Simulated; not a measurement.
**LuP: single-point calculation**

System: LuP (2 atoms in the cell).
Method: DFT, r2SCAN, plane waves, PAW, no spin polarisation.

The structure was built on a prototype by a generator. The geometry comes from this level: r2SCAN. It belongs to a series of runs on one base structure; here: scf.mixing.preconditioner = kerker. Figures and captions count atoms from 1; the log counts them from 0 in places.

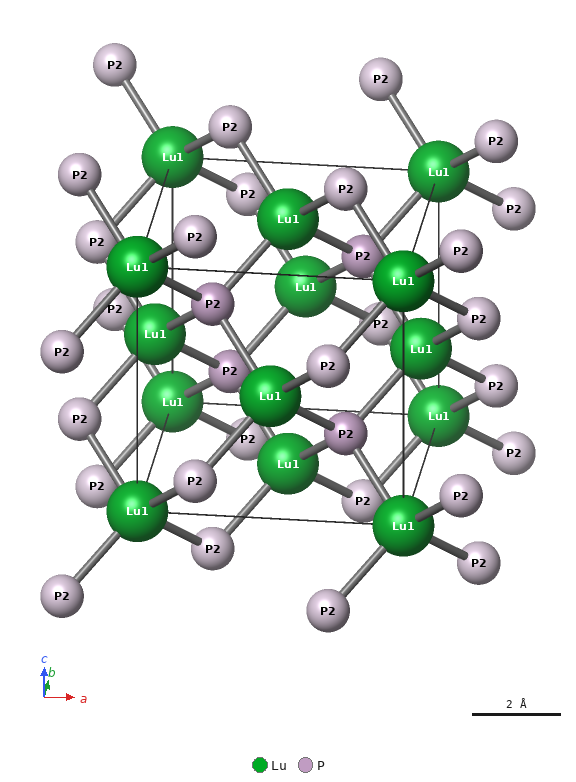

**Figure 1.** The structure (ball-and-stick view of the cell 4 times as large as that of the calculation, set on its symmetry axes, seen at an oblique angle; neighbours outside the cell are drawn fainter; atoms are numbered from 1 in the order of the input). An atom can appear more than once, as a periodic image.

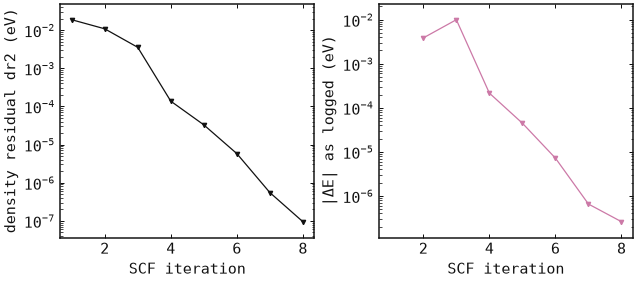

**Figure 2.** Convergence of the self-consistent field: density residual dr2 and size of the energy change against the SCF iteration. The residual falls at every step.

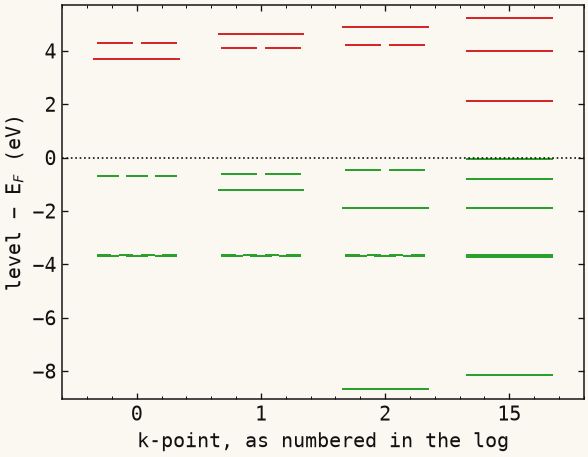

**Figure 3.** Kohn–Sham levels near the Fermi level (dotted) at the few k-points that the log prints; levels within 0.02 eV of each other stand side by side. Among these points the highest filled and lowest empty levels are 2.18 eV apart; the gap on the full mesh, 1.98 eV, has an edge at a point that isn't printed.

The input and output of the run follow.

### Input file
```yaml
crystal:
  lattice:
    - [0.0, 3.0687482029, 3.0687482029]
    - [3.0687482029, 0.0, 3.0687482029]
    - [3.0687482029, 3.0687482029, 0.0]
  atoms:
    - { symbol: Lu, position: [0.0, 0.0, 0.0] }
    - { symbol: P, position: [0.25, 0.25, 0.25] }
kpoints:
  mp_grid: { grid: [6, 6, 6] }
hamiltonian:
  xc: r2scan
scf:
  occupations: { method: fixed }
  n_extra_bands: 4
  mixing: { preconditioner: kerker }
output:
  forces: true
  stress: true
  eigenvalues: true
```

Launch command:
```bash
dft run input.yaml --threads 4 --pin off --max-ram 3686MiB --backend cpu --events-out ev --progress --plain --runs-dir out
```

### Output
```
scf.n_extra_bands = 4 over 15 filled bands (N_el = 30.0): the run solves 19 bands
Engine: dft, aarch64-unknown-linux-gnu
Pseudopotentials: kind: paw
Pseudopotential: Lu, paw, valence charge 25, recommended cutoff 500 eV (meta_gga), Lu.paw
Pseudopotential: P, paw, valence charge 5, recommended cutoff 500 eV (meta_gga), P.paw
Functional definition: r2SCAN
  parameter k0 = 0.174
  parameter k1 = 0.065
  parameter a1 = 4.9479
  exchange = r2scan_x(k0 = k0, k1 = k1, a1 = a1)
  correlation = r2scan_c
Crystal: 2 atoms, lattice volume = 57.798 Å³
Basis set: ecut = 500 eV, 1459 PW (Γ), exchange–correlation on 128×128×128 points (64 copies of the dense FFT grid, shifted against one another)
Bands: 19, of which v1, the nominal top of the filled ones, is band 15 counted from 1 (14 counted from 0)
Symmetry: 24 space group operations
Space group: F-43m (ITA 216), of the structure as read, at distance tolerance 3.9e-5 Å
k-points: 16 of 216 (time reversal used)
Non-local potential: Lu, projectors of the file, l = 0: 3, l = 1: 2, l = 2: 2, l = 3: 3
Non-local potential: P, projectors of the file, l = 0: 2, l = 1: 2, l = 2: 2
PAW form: soft (Blöchl's): semilocal exchange-correlation on the pseudo side does not see the compensation charge
PAW frozen core: Lu, regenerated for the run's functional (the file was generated under x = pbe(κ = 0.804, μ = 0.2195149727645171), c = pbe(β = 0.06672455060314922))
PAW frozen core: P, regenerated for the run's functional (the file was generated under x = pbe(κ = 0.804, μ = 0.2195149727645171), c = pbe(β = 0.06672455060314922))
PAW one-centre angular grid: Lu, 974 points (default); XC on 160 Gauss nodes
PAW one-centre angular grid: P, 302 points (default); XC on 160 Gauss nodes
Initial density: superposition of atomic densities (neutral atoms: chi_scale 0, normalization atom), corrected by the library's trained network
Initial wavefunctions: pseudopotential atomic-orbital guess
Functional: x = r2scan, c = r2scan; τ floored in thin density (d = 2e-4 eV/Å³)
SCF iter   1: F=—  HF=-15505.365061 eV  |F-HF|=—  |Δ(HF+E_count)|=         —  Δρ=7.18e-3  dr2=1.87e-2  dr2_τ=2.13e-2  ethr=1.77e-3  ⟨swp⟩=5.0  Hψ=1228  notcnv=0  defer=30
SCF iter   2: F=—  HF=-15505.368914 eV  |F-HF|=—  |Δ(HF+E_count)|=   3.85e-3  Δρ=5.11e-3  dr2=1.08e-2  dr2_τ=2.76e-3  ethr=6.25e-5  ⟨swp⟩=3.1  Hψ=743  notcnv=0  defer=31
SCF iter   3: F=—  HF=-15505.358948 eV  |F-HF|=—  |Δ(HF+E_count)|=   9.97e-3  Δρ=2.79e-3  dr2=3.53e-3  dr2_τ=1.97e-4  ethr=3.59e-5  ⟨swp⟩=2.2  Hψ=712  notcnv=0  defer=30
SCF iter   4: F=—  HF=-15505.359163 eV  |F-HF|=—  |Δ(HF+E_count)|=   2.15e-4  Δρ=5.90e-4  dr2=1.37e-4  dr2_τ=1.00e-5  ethr=1.18e-5  ⟨swp⟩=2.1  Hψ=579  notcnv=0  defer=30
SCF iter   5: F=—  HF=-15505.359208 eV  |F-HF|=—  |Δ(HF+E_count)|=   4.46e-5  Δρ=1.79e-4  dr2=3.28e-5  dr2_τ=1.87e-6  ethr=4.58e-7  ⟨swp⟩=2.0  Hψ=578  notcnv=0  defer=30
SCF iter   6: F=—  HF=-15505.359215 eV  |F-HF|=—  |Δ(HF+E_count)|=   7.19e-6  Δρ=6.64e-5  dr2=5.78e-6  dr2_τ=1.52e-7  ethr=1.09e-7  ⟨swp⟩=2.2  Hψ=424  notcnv=0  defer=28
SCF iter   7: F=—  HF=-15505.359216 eV  |F-HF|=—  |Δ(HF+E_count)|=   6.52e-7  Δρ=2.71e-5  dr2=5.50e-7  dr2_τ=4.09e-8  ethr=1.93e-8  ⟨swp⟩=2.0  Hψ=450  notcnv=0  defer=28
SCF iter   8: F=-15505.359216 eV  HF=-15505.359216 eV  |F-HF|=3.47e-8  |Δ(HF+E_count)|=   2.59e-7  Δρ=1.03e-5  dr2=9.47e-8  dr2_τ=7.06e-9  ethr=3.33e-10  ⟨swp⟩=8.3  Hψ=1761  notcnv=0
SCF 1 converged in 8 iterations: F = -15505.359216 eV  dr2 = 9.47e-8
  greatest PAW one-centre occupation: 0.996 electrons in one spin orbital (limit 2), on the Lu atom at site 0 (counted from 0), in its partial waves of l = 0
SCF converged after 8 iterations
Free energy (F): -15505.359216 eV
Harris-Foulkes:  -15505.359216 eV  (|F-HF|=3.47e-8)
Internal energy: -15505.359216 eV  (E = F + TS)
E sigma→0 (E₀):  -15505.359216 eV
Fermi energy:    6.941418 eV
--- Per-component energies (eV) ---
  E_band       = -138.127456
  E_kinetic    = 488.481553
  E_local      = -8022.297220  (includes V_loc(G=0)·N_el)
  E_nonlocal   = 604.107516
  E_hartree    = 3387.519287
  E_xc         = -273.150608
  E_vxc        = -357.280810  (∫ρ·V_xc dr)
  E_paw        = -7959.431064  (= ΣΔE_a)
  E_vpaw       = 355.051003  (= ΣTr[D̂ρ^β])
  E_aug_tail   = 0.000013  (compensation charges beyond the density's cutoff)
  E_vtau       = 18.766955  (kinetic-family band-sum trace: ∫τ·v_τ [+ j·A + Jᵃ·Aᵃ] dr)
  E_ewald      = -3731.175374
  E_core_change = 0.586681  (= ΣΔE_core)
  E_smearing   = -0.000000  (= −TS)
  E_closure    = 0.000000  (closes the sum)
  Σ components = -15505.359216   (vs F -15505.359216, Δ=0.00e0)
--- Forces (eV/Å), atoms counted from 1 ---
  atom   1  Lu     0.00000000     0.00000000     0.00000000
  atom   2  P     -0.00000000     0.00000000     0.00000000
  max |Σ_I F_I| component: 3.32e-16 eV/Å
--- Stress (GPa, compression-positive) ---
       -0.008914      -0.000000       0.000000
       -0.000000      -0.008914       0.000000
       -0.000000       0.000000      -0.008914
  P = ⅓ Tr σ = -0.0089 GPa (-0.089 kbar)
--- Band table (eV; the first three rows and the last of 16) ---
  k-point 0: bands = ["-49.5904", "-19.6161", "-19.6161", "-19.6161", "-2.3475", "3.2560", "3.2560", "3.2560", "3.2967", "3.2967", "3.2967", "3.2988", "6.2315", "6.2315", "6.2315", "10.6165", "11.2213", "11.2213", "15.0126"]
  k-point 1: bands = ["-49.5901", "-19.6316", "-19.6183", "-19.6183", "-2.1488", "3.2555", "3.2583", "3.2583", "3.2915", "3.2915", "3.2969", "3.3023", "5.7241", "6.3264", "6.3264", "11.0529", "11.0529", "11.5562", "14.1931"]
  k-point 2: bands = ["-49.5895", "-19.6625", "-19.6229", "-19.6229", "-1.7216", "3.2566", "3.2592", "3.2592", "3.2863", "3.2863", "3.2972", "3.3008", "5.0617", "6.4811", "6.4811", "11.1669", "11.1669", "11.8172", "13.2133"]
  k-point 15: bands = ["-49.5889", "-19.6707", "-19.6456", "-19.6383", "-1.1908", "3.2130", "3.2622", "3.2770", "3.2777", "3.2840", "3.2844", "3.3066", "5.0361", "6.1514", "6.8727", "9.0574", "10.9213", "12.1852", "12.7086"]
```

### Results in brief

| quantity | value |
| --- | --- |
| outcome | converged |
| space group (tolerance 0.01 Å) | F-43m (216) |
| electrons treated | 30 |
| free energy | −15505.3592 eV |
| Fermi energy | 6.941 eV |
| gap on the k-point mesh | 1.98 eV |
| pressure | −0.01 GPa |
| largest force (length of the vector) | under 0.001 eV/Å |
| hardware | 4 threads of Arm Neoverse N1, 112 GiB of memory available, shared host |
| wall time | 2.9 s (CPU time 9.8 s) |
| peak memory | 0.47 GiB |

Settings chosen away from the usual ones: scf.mixing.preconditioner = kerker.
